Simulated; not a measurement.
## SnSe (model cell, started as zinc blende): phonon inputs changed

Aim: a phonon run on SnSe (model cell, started as zinc blende) at the usual settings, then tests of other inputs against it.

Calculated with an electronic-structure code; DFT PBEsol, scalar-relativistic, plane waves, PAW.

The structure was built from a prototype and need not be the compound's stable phase.

### Step 1. The structure

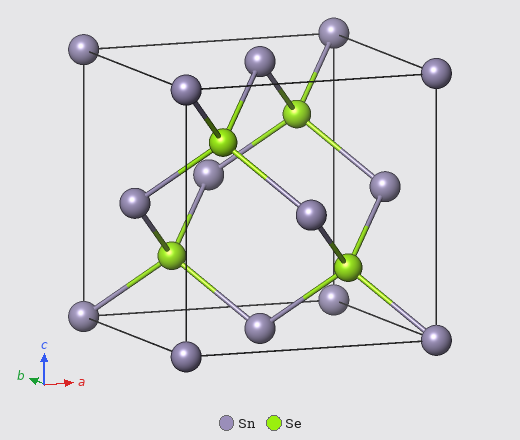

Start, viewed slightly off an axis; tin purple, selenium green. This picture shows the conventional cell, with its axes. Bonds to atoms that aren't drawn are left out. Some periodic images of atoms are drawn too.

### Step 2. Linear response at the zone centre

The cell comes from relaxations at this level that are not shown. The zone centre comes first: it holds the modes that light can see, as far as symmetry allows. No field response is asked, since the mesh shows no gap.

The input, input.yaml:

```yaml
crystal:
  lattice:
    - [0.0, 3.3296317145, 3.3296317145]
    - [3.3296317145, 0.0, 3.3296317145]
    - [3.3296317145, 3.3296317145, 0.0]
  atoms:
    - { symbol: Sn, position: [0.0, 0.0, 0.0] }
    - { symbol: Se, position: [0.25, 0.25, 0.25] }
kpoints:
  mp_grid: { grid: [12, 12, 12] }
hamiltonian:
  xc: pbesol
scf:
  occupations: { method: methfessel_paxton, width: 0.15 }
output:
  eigenvalues: true
phonons:
  method: dfpt
```

Started as:

```console
$ dft run input.yaml --threads 4 --pin off --max-ram 7168MiB --backend cpu --events-out ev --progress --plain --runs-dir out
```

Numbers of over 12 decimals in the logs are rounded to 6 here.

Output:

```text
zone centre: on kpoints.mp_grid the ground state, and the responses unless they are solved on pairs of k-points, stand on 163 of the mesh's 1728 k-points, reduced under 8 symmetry operations, with k and −k counted as one. Each operation leaves every solved displacement unchanged or reverses it
Engine: dft, aarch64-unknown-linux-gnu
Pseudopotentials: kind: paw
Pseudopotential: Sn, paw, valence charge 14, recommended cutoff 420 eV (normal), Sn.paw
Pseudopotential: Se, paw, valence charge 16, recommended cutoff 420 eV (normal), Se.paw
Functional definition: PBEsol
  exchange = pbesol_x
  correlation = pbesol_c
Crystal: 2 atoms, lattice volume = 73.828 Å³
Basis set: ecut = 420 eV, 1459 PW (Γ), exchange–correlation on 64×64×64 points (8 copies of the dense FFT grid, shifted against one another)
Bands: 19, of which v1, the nominal top of the filled ones, is band 15 counted from 1 (14 counted from 0)
Symmetry: 24 space group operations
k-points: 163 of 1728 (irreducible under 8 space group operations, time reversal used)
Non-local potential: Sn, projectors of the file, l = 0: 2, l = 1: 2, l = 2: 2, l = 3: 2
Non-local potential: Se, projectors of the file, l = 0: 2, l = 1: 2, l = 2: 3, l = 3: 1
PAW form: soft (Blöchl's): semilocal exchange-correlation on the pseudo side does not see the compensation charge
PAW frozen core: Sn, regenerated for the run's functional, and the local potential with it (the file was generated under x = pbe(κ = 0.804, μ = 0.219515), c = pbe(β = 0.066725))
PAW frozen core: Se, regenerated for the run's functional, and the local potential with it (the file was generated under x = pbe(κ = 0.804, μ = 0.219515), c = pbe(β = 0.066725))
PAW one-centre angular grid: Sn, 590 points (default); XC on 64 Gauss nodes
PAW one-centre angular grid: Se, 590 points (default); XC on 64 Gauss nodes
Initial density: superposition of atomic densities (neutral atoms: chi_scale 0, normalization atom), corrected by the library's trained network
Initial wavefunctions: pseudopotential atomic-orbital guess
Functional: x = pbesol(κ = 0.804, μ = 0.123457), c = pbesol(β = 0.046)
SCF iter   1: F=—  HF=-11374.195551 eV  |F-HF|=—  |Δ(HF+E_count)|=         —  Δρ=1.47e-3  dr2=1.22e-3  ethr=1.77e-3  ⟨swp⟩=5.5  Hψ=14843  notcnv=0
preconditioner: auto → none  [insulator: Δε(μ)=0.106 eV  Ē_g=8.772 eV  σ=0.150 eV  W_gap=0.56  n_scr=14 (ndim 8)  ℏωp=13.7 eV  f_vac=0.183  D(μ)=0.46/eV (n_scr^D=0)  ε∞_Penn≈3.4]
SCF iter   2: F=—  HF=-11374.194206 eV  |F-HF|=—  |Δ(HF+E_count)|=   1.34e-3  S|Δr|=    0.00e0  Δρ=6.23e-4  dr2=1.90e-4  ethr=4.07e-6  ⟨swp⟩=2.1  Hψ=6880  notcnv=0
SCF iter   3: F=—  HF=-11374.194429 eV  |F-HF|=—  |Δ(HF+E_count)|=   2.23e-4  S|Δr|=    0.00e0  Δρ=2.45e-4  dr2=8.01e-5  ethr=6.33e-7  ⟨swp⟩=2.0  Hψ=5563  notcnv=0
SCF iter   4: F=—  HF=-11374.194443 eV  |F-HF|=—  |Δ(HF+E_count)|=   1.38e-5  S|Δr|=    0.00e0  Δρ=8.30e-5  dr2=7.14e-6  ethr=2.67e-7  ⟨swp⟩=2.0  Hψ=3916  notcnv=0
SCF iter   5: F=—  HF=-11374.194458 eV  |F-HF|=—  |Δ(HF+E_count)|=   1.45e-5  S|Δr|=    0.00e0  Δρ=4.43e-5  dr2=1.61e-6  ethr=2.38e-8  ⟨swp⟩=2.0  Hψ=4748  notcnv=0
SCF iter   6: F=—  HF=-11374.194459 eV  |F-HF|=—  |Δ(HF+E_count)|=   1.79e-6  S|Δr|=    0.00e0  Δρ=6.31e-6  dr2=4.82e-8  ethr=5.37e-9  ⟨swp⟩=2.0  Hψ=4748  notcnv=0
SCF iter   7: F=—  HF=-11374.194459 eV  |F-HF|=—  |Δ(HF+E_count)|=   1.16e-7  S|Δr|=    0.00e0  Δρ=2.26e-6  dr2=2.37e-9  ethr=1.61e-10  ⟨swp⟩=2.1  Hψ=4768  notcnv=0
SCF iter   8: F=—  HF=-11374.194459 eV  |F-HF|=—  |Δ(HF+E_count)|=  5.53e-10  S|Δr|=    0.00e0  Δρ=4.45e-7  dr2=1.30e-10  ethr=7.92e-12  ⟨swp⟩=2.0  Hψ=4748  notcnv=0
SCF iter   9: F=—  HF=-11374.194459 eV  |F-HF|=—  |Δ(HF+E_count)|=  4.73e-11  S|Δr|=    0.00e0  Δρ=1.23e-7  dr2=1.07e-11  ethr=1.00e-12  ⟨swp⟩=2.0  Hψ=3941  notcnv=0
SCF iter  10: F=-11374.194459 eV  HF=-11374.194459 eV  |F-HF|=3.64e-12  |Δ(HF+E_count)|=  7.28e-12  S|Δr|=    0.00e0  Δρ=1.23e-8  dr2=5.67e-14  ethr=1.00e-12  ⟨swp⟩=5.9  Hψ=12188  notcnv=0
the search or the solves at the SCF's close seem to have found levels that the self-consistency loop had missed (the run counts 2). By its estimate they hold under 1e-12 electrons; where the run keeps them, the occupations were computed again with them
SCF 1 converged in 10 iterations: F = -11374.194459 eV  dr2 = 5.67e-14
  greatest PAW one-centre occupation: 1.000 electrons in one spin orbital (limit 2), on the Se atom at site 1 (counted from 0), in its partial waves of l = 2
DFPT response loops at Γ: preconditioner auto → none (partly filled bands, converged f_vac=0.186); β = 0.50; Broyden in place of MSR1
SCF converged after 10 iterations
Stability not checked: this state was not tested for a lower state beside it, because cold or Methfessel-Paxton smearing, or corrected tetrahedra, fill the levels in a way that the test cannot read (fill_not_monotonic; see scf.lower_state_search)
Free energy (F): -11374.194459 eV
Harris-Foulkes:  -11374.194459 eV  (|F-HF|=3.64e-12)
Internal energy: -11374.194713 eV  (E = F + TS)
E sigma→0 (E₀):  -11374.194523 eV
Entropy (-TS):   0.000254 eV (0.127 meV/atom)
Fermi energy:    5.683654 eV
--- Per-component energies (eV) ---
  E_band       = -578.710660
  E_kinetic    = 303.142060
  E_local      = -4095.488406  (includes V_loc(G=0)·N_el)
  E_nonlocal   = -623.913250
  E_hartree    = 2080.942138
  E_xc         = -482.660187
  E_vxc        = -194.536072  (∫ρ·V_xc dr)
  E_paw        = -5928.499988  (= ΣΔE_a)
  E_vpaw       = -129.798696  (= ΣTr[D̂ρ^β])
  E_aug_tail   = -0.000578  (compensation charges beyond the density's cutoff)
  E_ewald      = -2629.009793
  E_core_change = 1.293290  (= ΣΔE_core)
  E_smearing   = 0.000254  (= −TS)
  E_closure    = -0.000000  (closes the sum)
  Σ components = -11374.194459   (vs F -11374.194459, Δ=0.00e0)
--- Band table (eV; the first three rows and the last of 163) ---
  k-point 0: bands = [... 11 lower, 0.4099, 3.3173, 3.3173, 3.3173, 7.1369, 7.1369, 7.1369, 10.3761]
  k-point 1: bands = [... 11 lower, 0.2268, 3.2724, 3.2724, 3.4100, 7.1114, 7.2151, 7.2151, 10.6786]
  k-point 2: bands = [... 11 lower, -0.2112, 3.1580, 3.1580, 3.5580, 7.1946, 7.4109, 7.4109, 11.3503]
  k-point 162: bands = [... 11 lower, -1.8531, 1.7343, 1.8234, 5.7821, 7.3005, 7.7895, 9.5890, 11.0551]
--- Phonons (Γ-DFPT): 2 representative perturbations + reference, on 163 of 1728 k-points (Σ response iterations 6) ---
  k mesh reduced under 8 symmetry operations, with k and −k counted as one. Each operation leaves every solved displacement unchanged or reverses it
  ASR residual: 1.836e-5 → 0.000e0 eV/Å²; symmetrization residual: 5.240e-6 eV/Å²
  ASR residual per site (eV/Å²): 1.84e-5 9.78e-6
  Γ frequencies (cm⁻¹): 0.00 0.00 0.00 116.60 116.60 116.60
  non-analytic LO–TO correction: not included (Born effective charges unavailable; polar crystals: no LO–TO splitting at Γ)
```

It took 18 s on 4 threads of Arm Neoverse V2, shared host; peak memory 0.93 GiB; 69 s of CPU time.

Numbers from this step:

```yaml
volume_per_atom: 36.91 Å³
gap_on_the_k_mesh: 0 eV
sum_rule_residual_before_enforcement: 1.84e-5 eV/Å²
point_group: -43m
highest_optical_mode_at_the_zone_centre_no_lo_to_term: 116.6 cm⁻¹
lowest_optical_zone_centre_mode: 116.6 cm⁻¹
```

Patterns of degenerate modes are one choice out of their space. Modes at Γ, with each element's share of the kinetic energy:

| mode | frequency (cm⁻¹) | symmetry | Sn % | Se % |
| --- | --- | --- | --- | --- |
| 1 | 0.0 | acoustic | 60 | 40 |
| 2 | 0.0 | acoustic | 60 | 40 |
| 3 | 0.0 | acoustic | 60 | 40 |
| 4 | 116.6 | T2 | 40 | 60 |
| 5 | 116.6 | T2 | 40 | 60 |
| 6 | 116.6 | T2 | 40 | 60 |

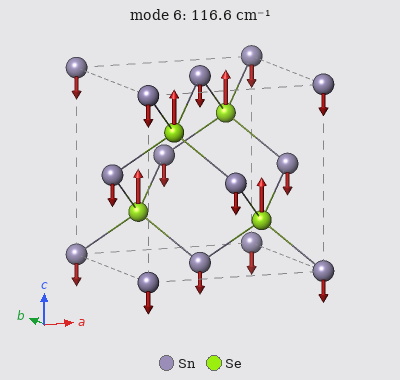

Displacement patterns of mode 6 at Γ; arrows are exaggerated. Bonds to atoms that aren't drawn are left out. Some periodic images of atoms are drawn too.

Before it was imposed, the acoustic sum rule was missed by 1.8e-5 eV/Å². Small misses are needed for a sound result but don't prove that mesh and cutoff are converged. The lowest optical mode is real, 117 cm⁻¹.

### Step 3. The dispersion

Stability and thermal properties need the whole zone. Linear response on a 4×4×4 q mesh gives force constants as far as a supercell of that size would.

input.yaml, as its differences from that of step 2:

```diff
@@ -18 +18,8 @@
   method: dfpt
+  qmesh: [4, 4, 4]
+  temperatures: { t_max: 1000, t_step: 50 }
+  qpath:
+    path:
+      - [[0.0, 0.0, 0.0], [-0.5, -0.5, 0.0], [-0.375, -0.375, 0.25]]
+      - [[-0.375, 0.0, 0.375], [0.0, 0.0, 0.0], [0.0, 0.0, 0.5], [-0.5, -0.25, 0.25], [-0.5, -0.5, 0.0]]
+    npoints: 10
```

Output:

```text
Warning: phonons: the dynamical matrix that this run interpolates holds no multipole term above the dipole-dipole one, and a site of this crystal is no centre of inversion, so its interpolated transverse optical and acoustic branches and sound speeds can stay off near Gamma, and the density of states and the thermodynamics with them. What a run solves at a wave vector of phonons.qpoints, Gamma apart, where the deck admits one, is free of this, and under fd what a larger phonons.supercell samples
[...]
Crystal: 2 atoms, lattice volume = 73.828 Å³
Basis set: ecut = 420 eV, 1459 PW (Γ), exchange–correlation on 64×64×64 points (8 copies of the dense FFT grid, shifted against one another)
Bands: 19, of which v1, the nominal top of the filled ones, is band 15 counted from 1 (14 counted from 0)
Symmetry: 24 space group operations
k-points: 72 of 1728 (time reversal used)
[...]
SCF iter   1: F=—  HF=-11374.195529 eV  |F-HF|=—  |Δ(HF+E_count)|=         —  Δρ=1.48e-3  dr2=1.23e-3  ethr=1.77e-3  ⟨swp⟩=5.5  Hψ=6535  notcnv=0
[...]
SCF iter  10: F=-11374.194459 eV  HF=-11374.194459 eV  |F-HF|=3.64e-12  |Δ(HF+E_count)|=    0.00e0  S|Δr|=    0.00e0  Δρ=1.22e-8  dr2=5.50e-14  ethr=1.00e-12  ⟨swp⟩=5.9  Hψ=5347  notcnv=0
[...]
SCF 1 converged in 10 iterations: F = -11374.194459 eV  dr2 = 5.50e-14
[...]
iter 1 solved again at ethr=1.96e-7 eV; its pass at ethr=3.10e-3 eV (dr2=5.88e-5 eV) is discarded
SCF iter   1: F=—  HF=-11374.194460 eV  |F-HF|=—  |Δ(HF+E_count)|=         —  Δρ=5.89e-7  dr2=2.31e-10  ethr=1.96e-7  ⟨swp⟩=3.0  Hψ=9782  notcnv=0
eigensolver tolerance schedule: the retry pair's looser diagonalisation over-reported the residual by 254364.51 of it (diagonalisation noise at an unbounded share of the residual, at the tolerance the schedule requests for it); recorded, not acted on — ethr = c·dr2/N_el stays at c = 1.0e-1
[...]
SCF iter   2: F=—  HF=-11374.194459 eV  |F-HF|=—  |Δ(HF+E_count)|=   4.97e-7  S|Δr|=    0.00e0  Δρ=4.12e-7  dr2=2.27e-10  ethr=1.00e-12  ⟨swp⟩=4.0  Hψ=3732  notcnv=0
[...]
SCF iter   5: F=-11374.194459 eV  HF=-11374.194459 eV  |F-HF|=3.64e-12  |Δ(HF+E_count)|=  3.64e-12  S|Δr|=    0.00e0  Δρ=9.87e-8  dr2=6.48e-12  ethr=1.00e-12  ⟨swp⟩=2.7  Hψ=3339  notcnv=0
SCF 2 converged in 5 iterations: F = -11374.194459 eV  dr2 = 6.48e-12
phonons: the bands overlap, so this run is a metal and interpolates without the dipole-dipole term. If the crystal is really an insulator or semiconductor, its LO-TO splitting is missing
NSCF: frozen V_eff on 72 k-points
WARN: eigensolver did not converge in 3 slots of this pass, the one above among them; of largest residual over every band (k=15): 1 band(s) unlocked (lowest unlocked band 18, counted from 0; max residual 1.12e-4 eV among the unlocked bands, 1.12e-4 eV over every band); of lowest unlocked band (k=15): band 18
[...]
DFPT response loops at q = (0, 0, 0) (fractional): preconditioner auto → none (partly filled bands, converged f_vac=0.186); β = 0.50; Broyden in place of MSR1
[...]
SCF converged after 10 iterations
[...]
Free energy (F): -11374.194459 eV
[...]
Internal energy: -11374.194713 eV  (E = F + TS)
E sigma→0 (E₀):  -11374.194523 eV
Entropy (-TS):   0.000254 eV (0.127 meV/atom)
Fermi energy:    5.683654 eV
[...]
--- Band table (eV; the first three rows and the last of 72) ---
  k-point 0: bands = [... 11 lower, 0.4099, 3.3173, 3.3173, 3.3173, 7.1369, 7.1369, 7.1369, 10.3761]
  k-point 1: bands = [... 11 lower, 0.2268, 3.2724, 3.2724, 3.4100, 7.1114, 7.2151, 7.2151, 10.6786]
  k-point 2: bands = [... 11 lower, -0.2112, 3.1580, 3.1580, 3.5580, 7.1946, 7.4109, 7.4109, 11.3503]
  k-point 71: bands = [... 11 lower, -1.8531, 1.7343, 1.8234, 5.7821, 7.3005, 7.7895, 9.5890, 11.0551]
--- Phonons (Γ-DFPT): 2 representative perturbations + reference (Σ response iterations 6) ---
  ASR residual: 1.855e-5 → 0.000e0 eV/Å²; symmetrization residual: 5.360e-6 eV/Å²
  ASR residual per site (eV/Å²): 1.86e-5 9.78e-6
  Γ frequencies (cm⁻¹): 0.00 0.00 0.00 116.60 116.60 116.60
--- Phonons (arbitrary-q DFPT): 8 irreducible q on the 4×4×4 mesh ---
  q = [0.0000, 0.0000, 0.0000] (star 1, of the zone-centre solve; hermiticity 4.52e-6, symmetrization 9.71e-12): -0.00 0.00 0.00 116.60 116.60 116.60
  q = [0.0000, 0.0000, 0.2500] (star 8, 2 solved perturbations on 936 of 1728 k-point pairs; hermiticity 4.60e-6, symmetrization 6.09e-9): -18.78 -18.78 41.87 115.12 115.12 135.16
[...]
q = [0.0000, 0.2500, 0.2500] (star 6, 4 solved perturbations in 1608 linear systems a pass and spin channel, the states on 510 of 1728 k-point pairs; hermiticity 3.16e-6, symmetrization 1.24e-8): -49.60 -49.60 65.24 98.15 98.15 134.34
[...]
sum rule: each row above includes the acoustic sum rule's correction from the zone centre's row sums; it moved no ω² by more than (0.21 cm⁻¹)²
  mesh force constants: q→R imaginary residual 1.22e-18; ASR residual 1.855e-5 → 0.000e0 eV/Å²; symmetrization residual 2.665e-15 eV/Å²
  interpolated dispersion: 62 rows × 6 modes
  density of states and harmonic sums: on the 16×16×16 q-mesh, interpolated from the force constants of a 4×4×4 supercell (no non-analytic term)
  largest difference from the sums on the solved wave vectors: F 6.92e-3 eV, S 8.75e-6 and C_V 1.83e-6 eV/K
  zero-point energy: 0.025235 eV/cell   skipped modes (ω ≤ 0): 289, of them read as no rigid motion or as one in doubt: 286 (1.994e0 modes/cell left out, lowest -57.80 cm⁻¹)   left out of the sums: 3.32e-1 of the cell's modes: C_V's classical limit lies that fraction below 3 k_B per atom; for a crystal, a wire or a layer, F and S can be off by more, and a phonons.interpolated_qmesh denser along its periods is the remedy for the sampling
```

The job ended after 7.6 min (4 threads; peak memory 4.3 GiB).

Numbers from this step:

- sum-rule residual before enforcement: 1.86e-5 eV/Å²
- lowest frequency on the path: -57.80 cm⁻¹
- highest frequency on the path or at a solved wavevector: 136.7 cm⁻¹
- lowest mode on the q mesh (acoustic modes at Γ apart): -57.8 cm⁻¹

Frequencies (cm⁻¹) solved at each irreducible wavevector; negative means imaginary. Frequencies by wavevector, by row:

| q in reciprocal lattice units | star | mode 1 | mode 2 | mode 3 | mode 4 | mode 5 | mode 6 |
| --- | --- | --- | --- | --- | --- | --- | --- |
| 0 0 0 | 1 | 0 | 0 | 0 | 116.6 | 116.6 | 116.6 |
| 0 0 0.25 | 8 | -18.8 | -18.8 | 41.9 | 115.1 | 115.1 | 135.2 |
| 0 0 -0.5 | 4 | -18.6 | -18.6 | 79.1 | 113.3 | 113.3 | 131.4 |
| 0 0.25 0.25 | 6 | -49.6 | -49.6 | 65.2 | 98.2 | 98.2 | 134.3 |
| 0 0.25 -0.5 | 24 | -37.4 | -37.4 | 88.1 | 97.3 | 98.1 | 128.3 |
| 0 0.25 -0.25 | 12 | -44.5 | -19.9 | 71.5 | 101.4 | 110.8 | 125.7 |
| 0 -0.5 -0.5 | 3 | -57.8 | -57.8 | 79 | 79 | 95.4 | 112 |
| 0.25 -0.5 -0.25 | 6 | -50.8 | -35 | 81.9 | 90.8 | 110.1 | 115.2 |

Symmetry leaves 8 wavevectors to solve. The lowest mode among them, the acoustic zeros apart, lies at q = (0, -0.5, -0.5) and is imaginary, 57.8i cm⁻¹, so the energy falls along it.

### Step 4. Test: SCF threshold 1e-05 eV

The change under test: SCF threshold 1e-05 eV. Left out, the threshold of a response run is 1e-10 eV or tighter, since second derivatives need a tighter ground state than energies do; the typed value is looser. Against the base run the input also has a 2×2×2 q mesh and a cap on SCF iterations.

input.yaml, as its differences from that of step 3:

```diff
@@ -14,2 +14,4 @@
   occupations: { method: methfessel_paxton, width: 0.15 }
+  max_iter: 90
+  convergence: { dr2_threshold: 1.0e-05 }
 output:
@@ -18,3 +20,3 @@
   method: dfpt
-  qmesh: [4, 4, 4]
+  qmesh: [2, 2, 2]
   temperatures: { t_max: 1000, t_step: 50 }
```

Output:

```text
[...]
Crystal: 2 atoms, lattice volume = 73.828 Å³
Basis set: ecut = 420 eV, 1459 PW (Γ), exchange–correlation on 64×64×64 points (8 copies of the dense FFT grid, shifted against one another)
Bands: 19, of which v1, the nominal top of the filled ones, is band 15 counted from 1 (14 counted from 0)
Symmetry: 24 space group operations
k-points: 72 of 1728 (time reversal used)
[...]
SCF iter   1: F=—  HF=-11374.195529 eV  |F-HF|=—  |Δ(HF+E_count)|=         —  Δρ=1.48e-3  dr2=1.23e-3  ethr=1.77e-3  ⟨swp⟩=5.5  Hψ=6535  notcnv=0
[...]
SCF iter   4: F=-11374.194455 eV  HF=-11374.194443 eV  |F-HF|=1.22e-5  |Δ(HF+E_count)|=   1.44e-5  S|Δr|=    0.00e0  Δρ=8.34e-5  dr2=7.22e-6  ethr=3.33e-8  ⟨swp⟩=10.1  Hψ=11146  notcnv=0
SCF 1 converged in 4 iterations: F = -11374.194455 eV  dr2 = 7.22e-6
[...]
SCF iter   2: F=-11374.194458 eV  HF=-11374.194454 eV  |F-HF|=4.42e-6  |Δ(HF+E_count)|=   1.11e-5  S|Δr|=    0.00e0  Δρ=4.78e-5  dr2=2.60e-6  ethr=2.43e-8  ⟨swp⟩=5.3  Hψ=4912  notcnv=0
SCF 2 converged in 2 iterations: F = -11374.194458 eV  dr2 = 2.60e-6
[...]
SCF converged after 4 iterations
[...]
Free energy (F): -11374.194455 eV
[...]
Internal energy: -11374.194684 eV  (E = F + TS)
E sigma→0 (E₀):  -11374.194512 eV
Entropy (-TS):   0.000229 eV (0.114 meV/atom)
Fermi energy:    5.681646 eV
[...]
--- Band table (eV; the first three rows and the last of 72) ---
  k-point 0: bands = [... 11 lower, 0.4079, 3.3165, 3.3165, 3.3165, 7.1358, 7.1358, 7.1358, 10.3696]
  k-point 1: bands = [... 11 lower, 0.2248, 3.2715, 3.2715, 3.4090, 7.1099, 7.2140, 7.2140, 10.6724]
  k-point 2: bands = [... 11 lower, -0.2131, 3.1571, 3.1571, 3.5569, 7.1925, 7.4097, 7.4097, 11.3444]
  k-point 71: bands = [... 11 lower, -1.8548, 1.7334, 1.8221, 5.7811, 7.2991, 7.7856, 9.5875, 11.0531]
[...]
ASR residual: 3.188e-2 → 0.000e0 eV/Å²; symmetrization residual: 2.011e-7 eV/Å²
  ASR residual per site (eV/Å²): 1.75e-3 3.19e-2
  Γ frequencies (cm⁻¹): 0.00 0.00 0.00 116.57 116.57 116.57
--- Phonons (arbitrary-q DFPT): 3 irreducible q on the 2×2×2 mesh ---
[...]
interpolated dispersion: 62 rows × 6 modes
[...]
```

Run time: 80 s. Hardware: 4 threads; peak memory 1.7 GiB; 5.2 min of CPU time.

This step gave:

- sum-rule residual before enforcement: 0.03188 eV/Å²
- lowest frequency on the path: -57.81 cm⁻¹
- highest frequency on the path or at a solved wavevector: 131.3 cm⁻¹
- lowest mode on the q mesh (acoustic modes at Γ apart): -57.81 cm⁻¹

Frequencies (cm⁻¹) solved at each irreducible wavevector; negative means imaginary. Frequencies by wavevector, by row:

| q in reciprocal lattice units | star | mode 1 | mode 2 | mode 3 | mode 4 | mode 5 | mode 6 |
| --- | --- | --- | --- | --- | --- | --- | --- |
| 0 0 0 | 1 | 0 | 0 | 0 | 116.6 | 116.6 | 116.6 |
| 0 0 -0.5 | 4 | -18.6 | -18.6 | 79.1 | 113.3 | 113.3 | 131.3 |
| 0 -0.5 -0.5 | 3 | -57.8 | -57.8 | 79 | 79 | 95.3 | 111.8 |

Patterns of degenerate modes are one choice out of their space. The modes at Γ (shares of kinetic energy by element, %):

(Unchanged from step 2.)

With SCF threshold 1e-05 eV the modes at Γ move by less than 0.1 cm⁻¹.

(Continued in part 2 of 2.)

[Logs are printed without paths, hosts, clocks, repeated set-up lines and the standing remarks that a program may print on its own settings, such as how far it seeks lower states.]

[Hosts, paths, dates, database ids (printed as entryN), source tags and the programs' standing remarks are cut or masked in the printed files.]
